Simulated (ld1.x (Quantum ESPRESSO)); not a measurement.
## Run report: La, pseudopotential generation

Lanthanum (La, Z = 57), core [Kr] 4d10, reference valence 4f0 5s2 5p6 5d1 6s2 6p0, valence charge 11. Level asked for: PAW potential, BP86, scalar-relativistic, made with ld1.x (Quantum ESPRESSO) 7.5.

### Input file
```
 &input
   title='La', zed=57., rel=1, dft='BP', iswitch=3,
   config='[Xe] 4f0 5d1 6s2 6p0',
   nld=4, rlderiv=3.25, eminld=-5.0, emaxld=5.0, deld=0.02
 /
 &inputp
   pseudotype=3, lpaw=.true., tm=.true., lloc=-1, rcloc=2.85,
   nlcc=.true., new_core_ps=.true., rcore=0.55,
   which_augfun='PSQ', rmatch_augfun_nc=.true.,
   file_pseudopw='La.UPF', file_wfcaegen='ae.wfc', file_wfcncgen='nc.wfc', file_beta='beta', file_chi='chi', file_wfcusgen='us.wfc'
 /
8
5S  1  0   2.00   0.00  2.30  2.95  0.0
6S  2  0   2.00   0.00  2.30  2.95  0.0
5P  2  1   6.00   0.00  2.35  2.55  0.0
6P  3  1   0.00   0.00  2.35  2.55  0.0
5D  3  2   1.00   0.00  2.20  3.00  0.0
5D  3  2   0.00   2.15  2.20  3.00  0.0
4F  4  3   0.00   0.00  0.70  0.95  0.0
4F  4  3   0.00   0.45  0.70  0.95  0.0
 &test
   configts(1)='4f0 5s2 5p6 5d1 6s2 6p0'
 /
```

Command:
```bash
ld1.x < La.in > La.out
```

### The program's output
```
     Program LD1 v.7.5
     --------------------------- All-electron run ----------------------------

     La
     scalar relativistic calculation

     atomic number is 57.00
     dft =BP   lsd =0 sic =0 latt =0  beta=0.20 tr2=1.0E-14
     Exchange-correlation= BP
                           (   1   1   1   1   0   0   0)
     mesh =1253 r(mesh) = 100.17801 a.u. xmin = -7.00 dx = 0.01250
     1 Ry =  13.60569312 eV, c = 137.03599908

     n l     nl                  e(Ry)          e(Ha)          e(eV)
     1 0     1S 1( 2.00)     -2848.7352     -1424.3676    -38759.0165
     2 0     2S 1( 2.00)      -453.4853      -226.7426     -6169.9817
     2 1     2P 1( 6.00)      -406.4370      -203.2185     -5529.8568
     3 0     3S 1( 2.00)       -97.0031       -48.5016     -1319.7950
     3 1     3P 1( 6.00)       -81.9807       -40.9904     -1115.4046
     4 0     4S 1( 2.00)       -19.5900        -9.7950      -266.5362
     4 1     4P 1( 6.00)       -14.7054        -7.3527      -200.0766
     3 2     3D 1(10.00)       -60.3967       -30.1984      -821.7396
     5 0     5S 1( 2.00)        -2.8684        -1.4342       -39.0269
     5 1     5P 1( 6.00)        -1.6521        -0.8261       -22.4786
     4 2     4D 1(10.00)        -7.6390        -3.8195      -103.9343
     4 3     4F 1( 0.00)        -0.3275        -0.1638        -4.4561
     5 2     5D 1( 1.00)        -0.2354        -0.1177        -3.2027
     6 0     6S 1( 2.00)        -0.2801        -0.1400        -3.8104
     6 1     6P 1( 0.00)        -0.1053        -0.0526        -1.4324

     final scf error:  8.8E-15 reached in  28 iterations

     Etot =  -16989.295315 Ry,   -8494.647657 Ha, -231151.138431 eV

     Ekin =   17971.441874 Ry,    8985.720937 Ha,  244513.923122 eV
     Encl =  -41112.248381 Ry,  -20556.124190 Ha, -559360.635063 eV
     Eh   =    6560.425877 Ry,    3280.212939 Ha,   89259.141244 eV
     Exc  =    -408.914686 Ry,    -204.457343 Ha,   -5563.567735 eV

     normalization and overlap integrals

     s(1S/1S) =  1.000000  <r> =   0.0251  <r2> =    0.0009  r(max) =   0.0161
     s(2S/2S) =  1.000000  <r> =   0.1074  <r2> =    0.0136  r(max) =   0.0914
     s(2P/2P) =  1.000000  <r> =   0.0942  <r2> =    0.0108  r(max) =   0.0729
     s(3S/3S) =  1.000000  <r> =   0.2852  <r2> =    0.0929  r(max) =   0.2610
     s(3P/3P) =  1.000000  <r> =   0.2832  <r2> =    0.0930  r(max) =   0.2546
     s(4S/4S) =  1.000000  <r> =   0.6541  <r2> =    0.4826  r(max) =   0.6108
     s(4P/4P) =  1.000000  <r> =   0.6931  <r2> =    0.5460  r(max) =   0.6341
     s(3D/3D) =  1.000000  <r> =   0.2600  <r2> =    0.0797  r(max) =   0.2111
     s(5S/5S) =  1.000000  <r> =   1.5560  <r2> =    2.7196  r(max) =   1.4112
     s(5P/5P) =  1.000000  <r> =   1.8047  <r2> =    3.6915  r(max) =   1.5792
     s(4D/4D) =  1.000000  <r> =   0.7676  <r2> =    0.6833  r(max) =   0.6750
     s(4F/4F) =  1.000000  <r> =   1.1808  <r2> =    1.8766  r(max) =   0.7460
     s(5D/5D) =  1.000000  <r> =   3.0014  <r2> =   10.8496  r(max) =   2.2132
     s(6S/6S) =  1.000000  <r> =   4.3939  <r2> =   21.8108  r(max) =   3.7884
     s(6P/6P) =  1.000000  <r> =   5.8639  <r2> =   39.2648  r(max) =   4.9256

     ------------------------ End of All-electron run ------------------------

     --------------------- Generating PAW atomic setup --------------------

      Generating local potential from pseudized AE potential:
      Matching radius rcloc =   2.8500

      Local pseudo, rcloc= 2.878 Estimated cut-off energy=     3.00 Ry

      Computing core charge for nlcc:

       r > 0.55 : true rho core
      Core charge pseudized with two Bessel functions
      Integrated core pseudo-charge :  21.44
      Wfc-us  5S rcutus= 2.950  Estimated cut-off energy=     6.64 Ry
      Wfc-us  6S rcutus= 2.950  Estimated cut-off energy=    13.53 Ry
      Wfc-us  5P rcutus= 2.539  Estimated cut-off energy=    13.01 Ry
      Wfc-us  6P rcutus= 2.539  Estimated cut-off energy=    22.93 Ry
      Wfc-us  5D rcutus= 3.025  Estimated cut-off energy=    12.49 Ry
      Wfc-us  5D rcutus= 3.025  Estimated cut-off energy=    10.85 Ry
      Wfc-us  4F rcutus= 0.958  Estimated cut-off energy=   168.04 Ry
      Wfc-us  4F rcutus= 0.958  Estimated cut-off energy=   170.55 Ry

     Required augmentation: PSQ   radius:    3.000000

     Q pseudized with Bessel functions
     Expected ecutrho=    1147.3154 due to l1=  3   l2=  3

 %%%%%%%%%%%%%%%%%%%%%%%%%%%%%%%%%%%%%%%%%%%%%%%%%%%%%%%%%%%%%%%%%%%%%%%%%%%%%%
     Error in routine new_paw_hamiltonian (1):
     negative rho
 %%%%%%%%%%%%%%%%%%%%%%%%%%%%%%%%%%%%%%%%%%%%%%%%%%%%%%%%%%%%%%%%%%%%%%%%%%%%%%

     stopping ...
```

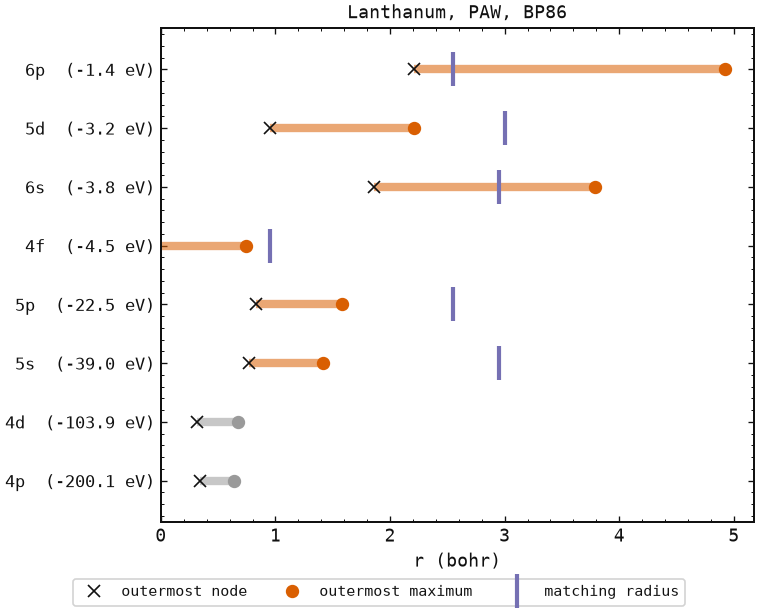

Figure 1. Outer shells of the all-electron reference atom: each bar runs from the outermost node (or the nucleus) to the outermost maximum of u(r); the tick is the radius chosen for the pseudo-wave. Shells without a tick have no pseudo-wave of their own. Levels, nodes and maxima are from ld1.x, scalar-relativistic.

- Radii against the shells: 5s: 2.95 bohr, outside the maximum; 5p: 2.55 bohr, outside the maximum; 4f: 0.95 bohr, outside the maximum; 6s: 2.95 bohr, between node and maximum; 5d: 3.00 bohr, outside the maximum; 6p: 2.55 bohr, between node and maximum.

### Outcome

| quantity | value |
| --- | --- |
| outcome | ended with an error |
| hardware | 1 CPU thread, shared host |

### What went wrong

The generator stopped with the message “new_paw_hamiltonian: negative rho”. In words: the spherical valence density built from the smooth waves and the augmentation charge turned negative at some radius.

Timing: the calculation behind this lasted 0.2 s of wall time on one thread (processor not recorded).
